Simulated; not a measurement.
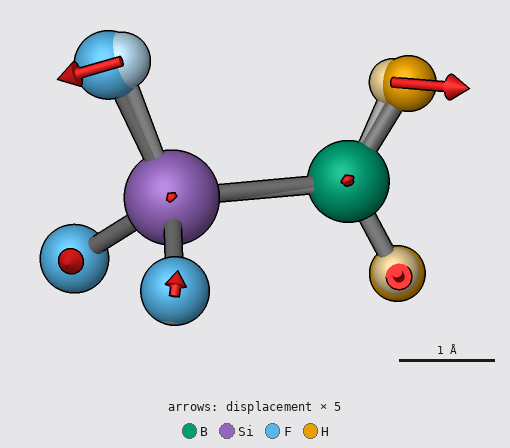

This is a relaxation of BSiH₂F₃ (coarse preliminary run). The starting structure is drawn faded, the final one solid; red arrows show the displacements, 5 times their true length. The two geometries are superimposed by the best rigid fit.

The picture is a ball-and-stick view, seen at a tilt.

The start comes from a force field.

The calculation used RKS PBE-D4/def2-SVP.

Input file:
```yaml
crystal:
  periodic: [false, false, false]
  atoms:
    - {symbol: B, position_ang: [0.259600, -1.165200, 0.331500]}
    - {symbol: Si, position_ang: [-0.152200, 0.707400, -0.212300]}
    - {symbol: F, position_ang: [1.264100, 1.465300, -0.657000]}
    - {symbol: F, position_ang: [-1.127400, 0.727500, -1.532000]}
    - {symbol: F, position_ang: [-0.850900, 1.533100, 1.058500]}
    - {symbol: H, position_ang: [0.931000, -1.323800, 1.228500]}
    - {symbol: H, position_ang: [-0.263000, -2.012300, -0.262900]}
basis:
  gaussian: {orbitals: def2-SVP}
hamiltonian: {xc: pbe, dispersion: d4}
relax: {f_tol: 0.03, max_steps: 200}
```

Describe the change and its energy.

H7 moves most after the best rigid fit: 0.19 Å. By element the largest moves are H 0.19 Å, F 0.15 Å, B 0.02 Å, Si 0.02 Å. Some distances before and after: B1–H6 1.132 → 1.213 Å, B1–H7 1.159 → 1.212 Å, Si2–F3 1.667 → 1.627 Å, Si2–F4 1.641 → 1.624 Å. Bond angles that change, for instance: H6–B1–H7 124.9° → 119.1°, Si2–B1–H7 117.0° → 122.1°, F4–Si2–F5 110.9° → 106.3°. After 5 geometry steps the energy has fallen by 5.40 kcal/mol. Largest force component: 1.7 eV/Å at the start, 0.027 eV/Å at the end. The run took roughly 14 core-seconds on a shared host.
